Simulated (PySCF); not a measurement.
**C₃H₇ClGeO: runs on many settings**

Which settings matter for C₃H₇ClGeO (`C[C](=O)[GeH2][CH2]Cl`), and how do bad ones show?

Computed with PySCF 2.14.0, with density-fitted response routines of our own, on a single molecule, in the gas phase or a continuum. Atoms count from 0, in the outputs and in this text.

## 1. The molecule as given

13 atoms, charge 0, multiplicity 1; geometry from: GFN2-xTB.

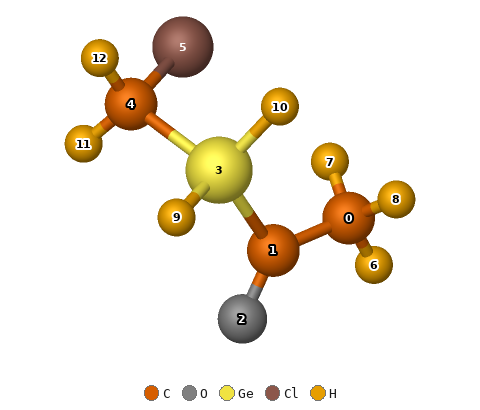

As it starts; carbon orange, oxygen grey, germanium yellow, chlorine brown, hydrogen amber, atoms numbered.

## 2. Ultraviolet spectrum: PBE0/def2-SVPD in dichloromethane

What the job is given:

```
{"job": {"kind": "uv", "xc": "PBE0", "basis": "def2-SVPD", "solvent": "dichloromethane", "nstates": 6, "ntriplets": 0, "tda": false}, "charge": 0, "multiplicity": 1}
C     -1.939238     0.673338     0.068165
C     -1.169018    -0.542748    -0.322015
O     -1.595960    -1.664620    -0.286096
Ge     0.748624    -0.245403    -0.893503
C      1.912004    -0.373664     0.715644
Cl     1.392967     0.904295     1.838099
H     -2.957656     0.428121     0.361224
H     -1.417012     1.156420     0.894477
H     -1.941427     1.369543    -0.770058
H      1.195497    -1.302877    -1.869246
H      0.993628     1.121137    -1.485847
H      1.810799    -1.322891     1.236971
H      2.962403    -0.200163     0.494458
```

With the program's defaults for keys left out, this is: TDDFT PBE0/def2-SVPD, vertical, IEF-PCM dichloromethane (non-equilibrium linear response), core orbitals frozen in the response.

Command:

```console
$ OMP_NUM_THREADS=1 python probes_run.py task.json out
```

This one command runs all jobs of the session in turn.

The log of the run:

```text
coarse grid: 51760 points
cycle   1  E = -2729.6676631934  dE = -7.404e-02  |g| = 7.843e-01  |ddm| = 4.494e+00
cycle   2  E = -2729.3329363495  dE =  3.347e-01  |g| = 1.520e+00  |ddm| = 2.267e+00
cycle   3  E = -2729.7770959147  dE = -4.442e-01  |g| = 1.715e-01  |ddm| = 1.570e+00
cycle   4  E = -2729.7822141797  dE = -5.118e-03  |g| = 4.786e-02  |ddm| = 2.131e-01
cycle   5  E = -2729.7825809220  dE = -3.667e-04  |g| = 7.714e-03  |ddm| = 5.972e-02
cycle   6  E = -2729.7825934591  dE = -1.254e-05  |g| = 2.444e-03  |ddm| = 1.527e-02
cycle   7  E = -2729.7825945992  dE = -1.140e-06  |g| = 7.309e-04  |ddm| = 3.562e-03
final grid: 107224 points
cycle   8  E = -2729.7826383608  dE =  8.400e-08  |g| = 1.155e-03  |ddm| = 6.547e-03
cycle   9  E = -2729.7826377496  dE =  6.112e-07  |g| = 2.116e-03  |ddm| = 3.088e-03
cycle  10  E = -2729.7826386362  dE = -8.866e-07  |g| = 1.987e-04  |ddm| = 1.944e-03
cycle  11  E = -2729.7826386452  dE = -9.024e-09  |g| = 2.076e-05  |ddm| = 2.437e-04
cycle  12  E = -2729.7826386453  dE = -1.010e-10  |g| = 7.169e-06  |ddm| = 3.338e-05
converged SCF energy = -2729.7826386453

Static polarisability (au): isotropic 110.188, principal 97.360 116.055 117.149

Singlet excitations
state   eV       nm        f      main configurations
  1   3.7237    333.0   0.00301   H->L 0.97
  2   5.8123    213.3   0.03175   H-1->L 0.96
  3   6.2973    196.9   0.01335   H->L+1 0.92
  4   6.4979    190.8   0.00090   H-2->L 0.98
  5   6.5199    190.2   0.04539   H->L+2 0.87, H->L+4 0.09
  6   6.8063    182.2   0.00772   H-1->L+1 0.45, H->L+3 0.43
```

Run time: 22 s. Hardware: 1 thread of Intel Xeon 6975P-C, shared host; peak memory 0.91 GiB.

The orbitals next to the gap, with their largest atomic shares:

| orbital | eV | atoms |
| --- | --- | --- |
| HOMO−3 | -9.57 | Ge3 38 %, H10 24 %, H9 21 % |
| HOMO−2 | -8.72 | Cl5 76 %, C4 14 %, H12 4 % |
| HOMO−1 | -8.07 | Cl5 52 %, C4 20 %, Ge3 14 % |
| HOMO | -7.01 | O2 46 %, C1 18 %, Ge3 14 % |
| LUMO | -1.20 | C1 38 %, O2 30 %, Ge3 10 % |
| LUMO+1 | 0.30 | Cl5 46 %, C4 20 %, Ge3 11 % |
| LUMO+2 | 0.60 | Ge3 35 %, Cl5 9 %, H10 8 % |

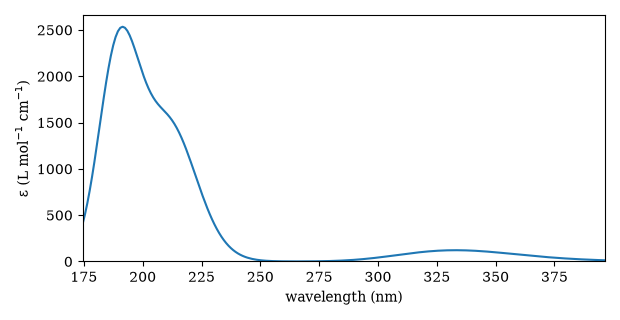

Absorption spectrum: each of the 6 states is a Gaussian band of 0.4 eV half-width at 1/e. Beyond the last state computed it falls off for lack of states.

Further results of this job:

| property | computed |
| --- | --- |
| dipole moment (D) | 2.32 |
| polarisability (Å³) | 16.33 |
| HOMO–LUMO gap (eV) | 5.81 |
| −ε(HOMO) (eV) | 7.01 |

## 3. Shielding tensors: PBE0/pcJ-1

What the job is given:

```
{"job": {"kind": "nmr", "xc": "PBE0", "basis": "pcJ-1", "pop": false, "scf": {"max_cycle": 95}}, "charge": 0, "multiplicity": 1}
C     -1.997415     0.693538     0.070210
C     -1.204089    -0.559030    -0.331675
O     -1.643839    -1.714559    -0.294679
Ge     0.771083    -0.252765    -0.920308
C      1.969364    -0.384874     0.737113
Cl     1.434756     0.931424     1.893242
H     -3.046386     0.440965     0.372061
H     -1.459522     1.191113     0.921311
H     -1.999670     1.410629    -0.793160
H      1.231362    -1.341963    -1.925323
H      1.023437     1.154771    -1.530422
H      1.865123    -1.362578     1.274080
H      3.051275    -0.206168     0.509292
```

With the program's defaults for keys left out, this is: PBE0/pcJ-1.

The log of the run:

```text
KeyError: 'Element ge (Z=32) not found in basis pcJ-1 version 1'
```

It took 0.02 s on 1 thread of Intel Xeon 6975P-C, shared host.

Why it failed: The basis pcJ-1 has no functions for an element of the molecule, so the input was refused before any integral. Besides, the coordinates were scaled in this input. The remedy is to choose a basis that covers all elements, and undo the other change.

## 4. Indirect couplings: PBE0/cc-pVDZ in water

What the job is given:

```
{"job": {"kind": "j", "xc": "PBE0", "basis": "cc-pVDZ", "solvent": "water"}, "charge": 0, "multiplicity": 1}
C     -1.939238     0.673338     0.068165
C     -1.169018    -0.542748    -0.322015
O     -1.595960    -1.664620    -0.286096
Ge     0.748624    -0.245403    -0.893503
C      1.912004    -0.373664     0.715644
Cl     1.392967     0.904295     1.838099
H     -2.957656     0.428121     0.361224
H     -1.417012     1.156420     0.894477
H     -1.941427     1.369543    -0.770058
H      1.195497    -1.302877    -1.869246
H      0.993628     1.121137    -1.485847
H      1.810799    -1.322891     1.236971
H      2.962403    -0.200163     0.494458
```

With the program's defaults for keys left out, this is: PBE0/cc-pVDZ indirect spin-spin coupling, non-relativistic, IEF-PCM water.

The log of the run:

```text
coarse grid: 51760 points
cycle   1  E = -2730.1759422464  dE =  2.738e-02  |g| = 7.498e-01  |ddm| = 6.401e+00
cycle   2  E = -2729.8578358441  dE =  3.181e-01  |g| = 1.465e+00  |ddm| = 2.811e+00
cycle   3  E = -2730.2877821293  dE = -4.299e-01  |g| = 1.218e-01  |ddm| = 1.830e+00
cycle   4  E = -2730.2909825379  dE = -3.200e-03  |g| = 4.542e-02  |ddm| = 2.877e-01
cycle   5  E = -2730.2914996291  dE = -5.171e-04  |g| = 7.089e-03  |ddm| = 9.804e-02
cycle   6  E = -2730.2915113527  dE = -1.172e-05  |g| = 2.319e-03  |ddm| = 1.752e-02
cycle   7  E = -2730.2915125263  dE = -1.174e-06  |g| = 8.999e-04  |ddm| = 4.651e-03
final grid: 107224 points
cycle   8  E = -2730.2915727324  dE =  2.152e-07  |g| = 1.397e-03  |ddm| = 3.798e-03
cycle   9  E = -2730.2915719463  dE =  7.861e-07  |g| = 2.386e-03  |ddm| = 4.983e-03
cycle  10  E = -2730.2915731719  dE = -1.226e-06  |g| = 2.370e-04  |ddm| = 3.079e-03
cycle  11  E = -2730.2915731846  dE = -1.271e-08  |g| = 1.518e-05  |ddm| = 3.271e-04
cycle  12  E = -2730.2915731847  dE = -5.093e-11  |g| = 3.772e-06  |ddm| = 2.738e-05
converged SCF energy = -2730.2915731847

Indirect spin-spin couplings (Hz)
  i      j    bonds     total        FC       PSO       DSO        SD
  0 C    1 C    1     45.702    47.668    -2.284     0.317         -
  0 C    2 O    2      0.428    -1.861     2.260     0.029         -
  0 C    4 C    3      0.147     0.181     0.002    -0.037         -
  0 C    6 H    1    134.991   133.472     0.723     0.795         -
  0 C    7 H    1    132.103   130.362     0.844     0.897         -
  0 C    8 H    1    132.809   131.096     0.866     0.847         -
  0 C    9 H    3      2.079     2.590     0.152    -0.662         -
  0 C   10 H    3     -0.843    -0.880    -0.004     0.041         -
  0 C   12 H    4      0.718     0.928     0.152    -0.361         -
  1 C    2 O    1     15.340    -4.877    20.343    -0.126         -
  1 C    4 C    2      0.665     0.773    -0.098    -0.010         -
  1 C    6 H    2     -4.057    -3.831    -0.301     0.075         -
  1 C    7 H    2     -3.775    -3.884    -0.198     0.307         -
  1 C    8 H    2     -3.752    -3.772    -0.239     0.259         -
  1 C    9 H    2      3.756     4.329    -0.098    -0.475         -
  1 C   10 H    2      6.794     7.430    -0.161    -0.475         -
  1 C   11 H    3      0.072     0.020    -0.036     0.088         -
  1 C   12 H    3      3.585     3.937     0.136    -0.487         -
  2 O    4 C    3     -0.576    -0.610     0.014     0.020         -
  2 O    6 H    3     -1.349    -2.067     0.716     0.002         -
  2 O    7 H    3     -3.271    -3.861     0.386     0.204         -
  2 O    8 H    3     -3.077    -3.762     0.458     0.228         -
  2 O    9 H    3     -0.089    -0.130     0.007     0.034         -
  2 O   10 H    3     -2.403    -2.949     0.117     0.429         -
  4 C    8 H    4     -0.229    -0.028     0.087    -0.288         -
  4 C    9 H    2      6.588     6.971     0.043    -0.426         -
  4 C   10 H    2      0.882     1.289    -0.020    -0.387         -
  4 C   11 H    1    147.805   146.651    -0.109     1.263         -
  4 C   12 H    1    149.079   147.946    -0.114     1.247         -
  6 H    7 H    2    -10.949   -10.876     2.160    -2.233         -
  6 H    8 H    2    -10.343   -10.168     2.227    -2.403         -
  6 H    9 H    4      1.300     2.556     0.741    -1.997         -
  6 H   10 H    4     -0.711    -0.227     0.759    -1.243         -
  6 H   11 H    5     -0.322    -0.007     0.481    -0.797         -
  6 H   12 H    5     -0.454     0.257     0.741    -1.452         -
  7 H    8 H    2    -16.270   -16.515     2.080    -1.834         -
  7 H    9 H    4     -1.968     0.434     0.577    -2.979         -
  7 H   12 H    5     -0.741    -0.101     0.433    -1.073         -
  8 H    9 H    4     -1.777    -0.067     0.339    -2.050         -
  8 H   10 H    4      1.647     0.566    -0.555     1.635         -
  8 H   11 H    5     -0.715     0.003     0.609    -1.328         -
  8 H   12 H    5     -0.935    -0.097     0.526    -1.365         -
  9 H   10 H    2      3.603     7.544     0.494    -4.435         -
  9 H   11 H    3     -0.568    -0.156     0.210    -0.622         -
  9 H   12 H    3     -0.475    -0.108     0.206    -0.573         -
 10 H   11 H    3      3.322     5.994     0.936    -3.608         -
 10 H   12 H    3      0.611     0.769     0.154    -0.313         -
 11 H   12 H    2     -9.987   -10.660     2.025    -1.352         -
```

It took 19 s on 1 thread of Intel Xeon 6975P-C, shared host; peak memory 0.88 GiB.

This basis has no tight s functions, so the Fermi-contact terms are rough.

A choice of the couplings up to four bonds, sorted by the number of bonds, with means over like pairs; isotopes 13C, 1H, 17O:

| pair | bonds | J (Hz) | Fermi contact (Hz) |
| --- | --- | --- | --- |
| C4–H11 | 1 | 148.4 | 147.3 |
| C0–H6 | 1 | 133.3 | 131.6 |
| C0–C1 | 1 | 45.7 | 47.7 |
| C1–O2 | 1 | 15.3 | -4.9 |
| H6–H7 | 2 | -12.5 | -12.5 |
| H11–H12 | 2 | -10.0 | -10.7 |
| C1–H9 | 2 | 5.3 | 5.9 |
| C1–H6 | 2 | -3.9 | -3.8 |
| C4–H9 | 2 | 3.7 | 4.1 |
| H9–H10 | 2 | 3.6 | 7.5 |
| O2–H6 | 3 | -2.6 | -3.2 |
| C1–H11 | 3 | 1.8 | 2.0 |
| H9–H12 | 3 | 1.4 | 2.9 |
| O2–H9 | 3 | -1.2 | -1.5 |

Means hide unlike values in this fixed geometry: C4–H9 from 0.9 to 6.6 Hz. They hold only if the pairs exchange fast.

The spin-dipole term was not solved, so all couplings lack that part.

The response was solved for the nuclei of C, H alone, so couplings that need other nuclei can be missing.

Quadrupole couplings from the field gradients of the same density:

| atom | isotope | eQq/h (MHz) | η |
| --- | --- | --- | --- |
| Cl5 | 35Cl | -64.2 | 0.02 |
| Ge3 | 73Ge | -18.3 | 0.88 |
| O2 | 17O | 11.0 | 0.43 |

(Continued in part 2 of 2.)
